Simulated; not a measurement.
# Single-point calculation, with input and output: BiH

- system: BiH (2 atoms in the cell)
- method: DFT, PBE, plane waves, PAW, no spin polarisation

The structure was made by swapping elements on the sites of another compound; it need not be a known phase. Figures and captions count atoms from 1; the log counts them from 0 in places.

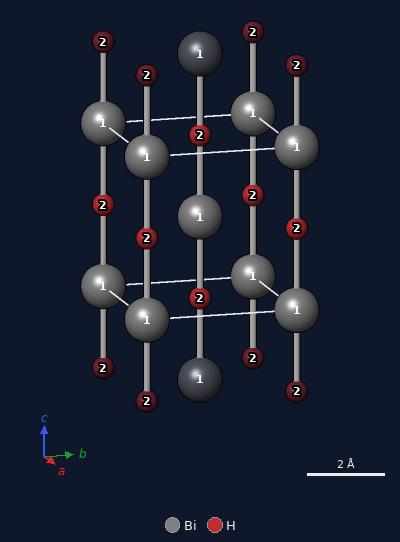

*The input geometry (ball-and-stick view of the cell 2 times as large as that of the calculation, set on its symmetry axes, seen slightly off an axis; neighbours outside the cell are drawn fainter; atoms are numbered from 1 in the order of the input).*

Near neighbours in the crystal (not all of them lie inside the picture): Bi has 2 H at 2.19 Å; H has 2 Bi at 2.19 Å.

Key numbers:

| quantity | value |
| --- | --- |
| outcome | converged |
| space group (tolerance 0.01 Å) | I4/mmm (139) |
| electrons treated | 16 |
| free energy | −12411.0987 eV |
| Fermi energy | 10.121 eV |
| gap on the k-point mesh | none (metallic) |
| pressure | 0.04 GPa |
| largest force (length of the vector) | under 0.001 eV/Å |
| hardware | 1 thread of AMD EPYC (Zen 5), 24 GiB of memory available, shared host |
| wall time | 3.8 s |
| peak memory | 0.49 GiB |

Settings chosen away from the usual ones: scf.initial_density.chi_scale set to 0.0; basis.ecutwfc set to 350 eV (from 420). These settings are looser than, or depart from, a standard set-up, so the numbers are not reference values for this system. The program warns: the cutoff is below the recommended one. Spin–orbit coupling is left out, which matters for Bi.

Input file:
```yaml
crystal:
  lattice:
    - [-2.0388989042, 2.0388989042, 2.1858540844]
    - [2.0388989042, -2.0388989042, 2.1858540844]
    - [2.0388989042, 2.0388989042, -2.1858540844]
  atoms:
    - { symbol: Bi, position: [0.0, 0.0, 0.0] }
    - { symbol: H, position: [0.5, 0.5, 0.0] }
basis:
  ecutwfc: "350 eV"
kpoints:
  mp_grid: { grid: [20, 20, 20] }
hamiltonian:
  xc: pbe
scf:
  occupations: { method: gaussian, width: 0.1 }
  initial_density: { chi_scale: 0.0 }
output:
  forces: true
  eigenvalues: true
  stress: true
```

Command:
```bash
dft run input.yaml --threads 1 --pin off --max-ram 2560MiB --backend cpu --events-out ev --progress --plain --runs-dir out
```

Log:
```
Warning: basis.ecutwfc = 350 eV is below the records' recommended 420 eV, and the density's cutoff is lower with it unless basis.ecutrho_ratio is high enough to keep the records' density cutoff: compare with a run at a higher cutoff
Engine: dft, x86_64-unknown-linux-gnu
Pseudopotentials: kind: paw
Pseudopotential: Bi, paw, valence charge 15, recommended cutoff 420 eV (normal), Bi.paw
Pseudopotential: H, paw, valence charge 1, recommended cutoff 420 eV (normal), H.paw
Functional definition: PBE
  parameter kappa = 0.804
  parameter beta = 0.06672455060314922
  exchange = pbe_x(kappa = kappa, mu = beta*pi^2/3)
  correlation = pbe_c(beta = beta)
Crystal: 2 atoms, lattice volume = 36.347 Å³
Basis set: ecut = 350 eV, 539 PW (Γ), exchange–correlation on 48×48×48 points (8 copies of the dense FFT grid, shifted against one another)
Bands: 12, of which v1, the nominal top of the filled ones, is band 8 counted from 1 (7 counted from 0)
Symmetry: 16 space group operations
Space group: I4/mmm (ITA 139), of the structure as read, at distance tolerance 3.3e-5 Å
k-points: 641 of 8000
Non-local potential: Bi, projectors of the file, l = 0: 2, l = 1: 2, l = 2: 2, l = 3: 2
Non-local potential: H, projectors of the file, l = 0: 2, l = 1: 1
PAW form: soft (Blöchl's): semilocal exchange-correlation on the pseudo side does not see the compensation charge
PAW one-centre angular grid: Bi, 590 points (default); XC on 64 Gauss nodes
PAW one-centre angular grid: H, 110 points (default); XC on 64 Gauss nodes
Initial density: superposition of atomic densities (chi_scale 0, normalization cell)
Initial wavefunctions: pseudopotential atomic-orbital guess
Functional: x = pbe(κ = 0.804, μ = 0.2195149727645171), c = pbe(β = 0.06672455060314922)
SCF iter   1: F=—  HF=-12411.373876 eV  |F-HF|=—  |Δ(HF+E_count)|=         —  Δρ=3.97e-2  dr2=7.84e-1  ethr=3.10e-3  ⟨swp⟩=4.8  Hψ=38748  notcnv=0
preconditioner: auto → Kerker (q_TF=auto, 2.380 Å⁻¹)  [metal: Δε(μ)=0.002 eV  Ē_g=21.547 eV  σ=0.100 eV  W_gap=0.01  n_scr=12 (ndim 8)  ℏωp=24.6 eV  f_vac=0.000  D(μ)=0.78/eV (n_scr^D=0)]
SCF iter   2: F=—  HF=-12411.171654 eV  |F-HF|=—  |Δ(HF+E_count)|=   2.02e-1  Δρ=1.94e-2  dr2=2.25e-1  ethr=3.10e-3  ⟨swp⟩=2.0  Hψ=14761  notcnv=0  defer=121
SCF iter   3: F=—  HF=-12411.097788 eV  |F-HF|=—  |Δ(HF+E_count)|=   7.39e-2  Δρ=4.85e-3  dr2=4.16e-3  ethr=1.41e-3  ⟨swp⟩=2.0  Hψ=11206  notcnv=0  defer=136
SCF iter   4: F=—  HF=-12411.098923 eV  |F-HF|=—  |Δ(HF+E_count)|=   1.14e-3  Δρ=1.30e-3  dr2=9.91e-4  ethr=2.60e-5  ⟨swp⟩=1.3  Hψ=11470  notcnv=0  defer=129
SCF iter   5: F=—  HF=-12411.098679 eV  |F-HF|=—  |Δ(HF+E_count)|=   2.44e-4  Δρ=1.70e-4  dr2=1.03e-5  ethr=6.19e-6  ⟨swp⟩=2.0  Hψ=8668  notcnv=0  defer=129
SCF iter   6: F=—  HF=-12411.098683 eV  |F-HF|=—  |Δ(HF+E_count)|=   3.26e-6  Δρ=3.57e-5  dr2=6.16e-7  ethr=6.42e-8  ⟨swp⟩=2.0  Hψ=9651  notcnv=0  defer=129
SCF iter   7: F=-12411.098683 eV  HF=-12411.098683 eV  |F-HF|=8.19e-11  |Δ(HF+E_count)|=   1.18e-8  Δρ=6.30e-6  dr2=1.99e-8  ethr=6.25e-10  ⟨swp⟩=7.6  Hψ=39397  notcnv=0
SCF 1 converged in 7 iterations: F = -12411.098683 eV  dr2 = 1.99e-8
  greatest PAW one-centre occupation: 0.988 electrons in one spin orbital (limit 2), on the Bi atom at site 0 (counted from 0), in its partial waves of l = 2
SCF converged after 7 iterations
Free energy (F): -12411.098683 eV
Harris-Foulkes:  -12411.098683 eV  (|F-HF|=8.19e-11)
Internal energy: -12411.094053 eV  (E = F + TS)
E sigma→0 (E₀):  -12411.096368 eV
Entropy (-TS):   -0.004630 eV (-2.315 meV/atom)
Fermi energy:    10.121344 eV
--- Per-component energies (eV) ---
  E_band       = -103.574251
  E_kinetic    = 314.012780
  E_local      = -1474.849268  (includes V_loc(G=0)·N_el)
  E_nonlocal   = 561.852379
  E_hartree    = 468.623274
  E_xc         = -159.874011
  E_vxc        = -155.310378  (∫ρ·V_xc dr)
  E_paw        = -10663.415874  (= ΣΔE_a)
  E_vpaw       = -286.519383  (= ΣTr[D̂ρ^β])
  E_aug_tail   = -0.002976  (compensation charges beyond the density's cutoff)
  E_ewald      = -1457.440356
  E_smearing   = -0.004630  (= −TS)
  E_closure    = -0.000000  (closes the sum)
  Σ components = -12411.098683   (vs F -12411.098683, Δ=0.00e0)
--- Forces (eV/Å), atoms counted from 1 ---
  atom   1  Bi    -0.00000000     0.00000000     0.00000000
  atom   2  H      0.00000000     0.00000000    -0.00000000
  max |Σ_I F_I| component: 9.86e-32 eV/Å
--- Stress (GPa, compression-positive) ---
        0.027056      -0.000000       0.000000
       -0.000000       0.027056       0.000000
        0.000000       0.000000       0.064194
  P = ⅓ Tr σ = 0.0394 GPa (0.394 kbar)
--- Band table (eV; the first three rows and the last of 641) ---
  k-point 0: bands = ["-13.0513", "-13.0513", "-13.0385", "-12.9841", "-12.9803", "-3.2964", "10.6374", "13.1017", "13.9629", "13.9629", "19.0202", "19.3460"]
  k-point 1: bands = ["-13.0520", "-13.0482", "-13.0377", "-12.9849", "-12.9801", "-3.2564", "10.5324", "12.9920", "13.7257", "13.9082", "18.5822", "19.2238"]
  k-point 2: bands = ["-13.0538", "-13.0390", "-13.0357", "-12.9870", "-12.9796", "-3.1371", "10.2522", "12.6977", "13.0218", "13.7534", "18.5396", "18.6182"]
  k-point 640: bands = ["-13.0816", "-13.0537", "-12.9379", "-12.9309", "-12.9309", "0.8373", "7.1104", "7.3803", "8.4278", "8.4278", "13.6911", "24.6851"]
```
